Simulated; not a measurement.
Input of the run:

```
crystal:
  lattice:
    - [0.0, 4.50521396, 0.0]
    - [4.50521396, 0.0, 0.0]
    - [2.25260698, 2.25260698, -5.19496574]
  atoms:
    - { symbol: Ru, position: [0.75, 0.25, 0.5] }
    - { symbol: Ru, position: [0.25, 0.75, 0.5] }
    - { symbol: Tb, position: [0.0, 0.0, 0.0] }
    - { symbol: Sb, position: [0.371, 0.371, 0.258] }
    - { symbol: Sb, position: [0.629, 0.629, 0.742] }
kpoints:
  mp_grid: { grid: [6, 6, 6], shift: [0, 0, 0] }
magnetization:
  spin_polarized: false
scf:
  occupations: { method: fermi_dirac }
  lower_state_search: "off"
  max_iter: 200
hamiltonian:
  pseudopotentials: { kind: paw }
  xc: r2scan
basis:
  ecutwfc: 500
  fft_grid_basis: typed
output:
  forces: true
  stress: true
  eigenvalues: true
  bader: true
  populations: true
  elf: true
  write_potential: true
  volumetric_format: npy
  dos:
    e_range: [-12, 8]
    de: 0.05
    projected: { site_lists: { Ru: [Ru], Sb: [Sb], Tb: [Tb] } }
checkpoint:
  read: saved_state
```

What does the calculation give for the electronic structure?

It is a metal. The density of states at the Fermi level isn't well fixed here: it changes fast, and within 0.3 eV it runs from 2.6 to 16 per eV and cell. Over the range shown, the centre of the Tb 4f weight lies 0.7 eV below the Fermi level, and about 60 % of the shell is filled. The tallest peak in the window is at −1.2 eV; by projected weight it is Tb 4f (80 %) and Ru 4d (15 %).

The open f shell carries no moment in this run, so this isn't likely the ground state. This magnetic state lies 1189 meV an atom above the lowest one found. The structure was built from a prototype or by substitution, so it need not be a known phase. The atoms aren't at rest in this cell (largest force 1.3 eV/Å), so the relaxed material can differ. Spin-orbit coupling is left out, which matters for Tb.

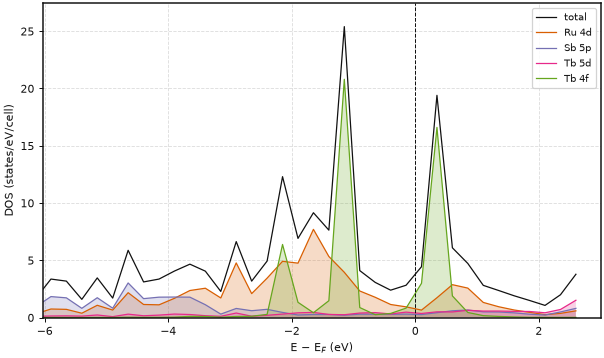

Density of states. Energies are counted from the Fermi level. The partial curves are projected on Löwdin-orthogonalised atomic shells.

The run behind this (5 atoms in its input) took 63 s of wall time on one thread (processor not recorded). The program was a development build.
